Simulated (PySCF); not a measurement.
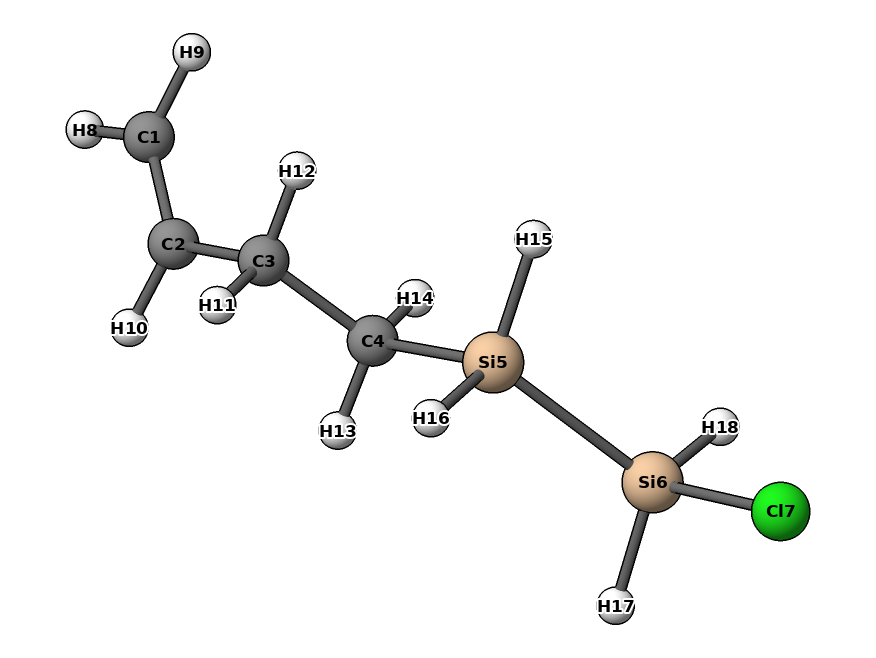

The questions are on IAO charges. Computed geometry: GFN2-xTB optimisation. No frequency run is at hand to confirm it as a minimum. Level of theory: PBE0/pcSseg-1, gas phase (PySCF 2.14.0).

Give the IAO charges atom by atom.

| atom | value (e) |
| --- | --- |
| C1 | −0.33 |
| C2 | −0.13 |
| C3 | −0.25 |
| C4 | −0.52 |
| Si5 | 0.45 |
| Si6 | 0.51 |
| Cl7 | −0.32 |
| H8 | 0.15 |
| H9 | 0.14 |
| H10 | 0.14 |
| H11 | 0.14 |
| H12 | 0.14 |
| H13 | 0.14 |
| H14 | 0.15 |
| H15 | −0.10 |
| H16 | −0.10 |
| H17 | −0.11 |
| H18 | −0.11 |

The geometry is semi-empirical. Around Si such bond lengths and angles can be off by a tenth of an ångström or more and by several degrees, and values that hang on the shape move with them.

The PBE0/pcSseg-1 NMR shielding run behind this (18 atoms in its input) took 55 s of wall time on one thread of Arm Neoverse N1, with a peak memory of 0.8 GiB. The host was shared, so the time is rough.
